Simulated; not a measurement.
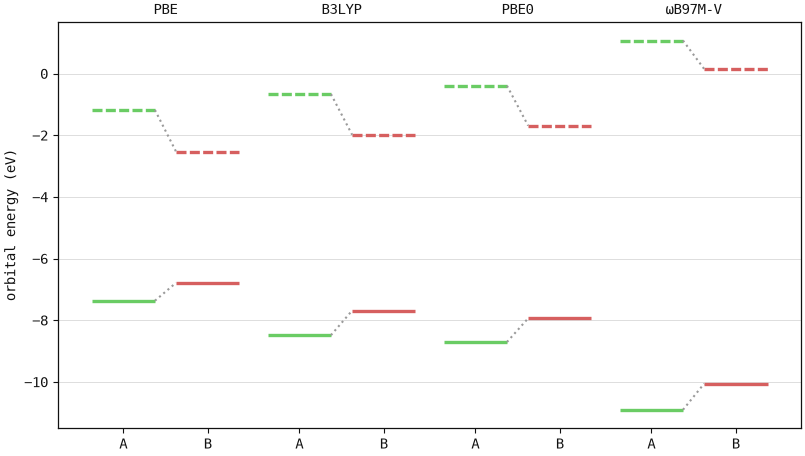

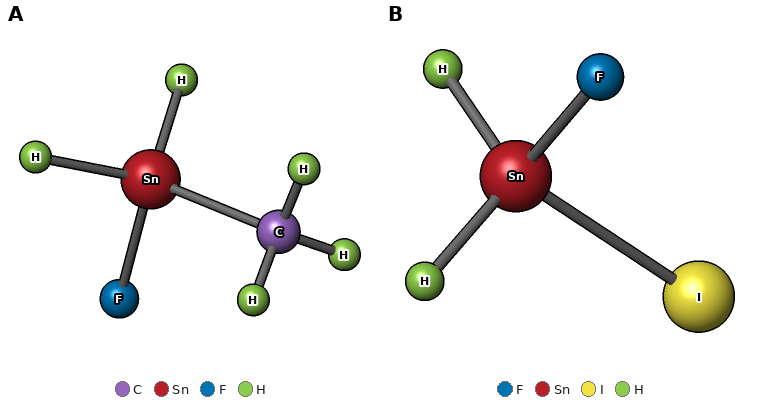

One change: A, CH₅FSn (SMILES [CH3][SnH2][F]), becomes B, SnH₂IF (SMILES [F][SnH2][I]). CH₃ on Sn is replaced by I. HOMO (solid) and LUMO (dashed) computed in def2-TZVPP at PBE0-D4/def2-TZVP geometries, both minima by their frequencies, gas phase. Empty levels above zero depend strongly on the basis.

### What does the change do to HOMO and LUMO?

PBE: the HOMO rises by 0.58 eV, the LUMO falls by 1.35 eV, and the separation goes from 6.19 to 4.25 eV. B3LYP: the HOMO rises by 0.80 eV, the LUMO falls by 1.32 eV, and the separation goes from 7.82 to 5.71 eV. PBE0: the HOMO rises by 0.77 eV, the LUMO falls by 1.29 eV, and the separation goes from 8.31 to 6.25 eV. ωB97M-V: the HOMO rises by 0.85 eV, the LUMO falls by 0.92 eV, and the separation goes from 11.98 to 10.21 eV.

### Do the functionals agree on the effect?

They agree on the direction for both levels; the HOMO shift lies between 0.58 and 0.85 eV and the LUMO shift between −1.35 and −0.92 eV, while the separations themselves differ by up to 6.0 eV between functionals.

Caveats: core potentials past krypton; spin-orbit coupling is left out, and with Sn and I it can shift these values.
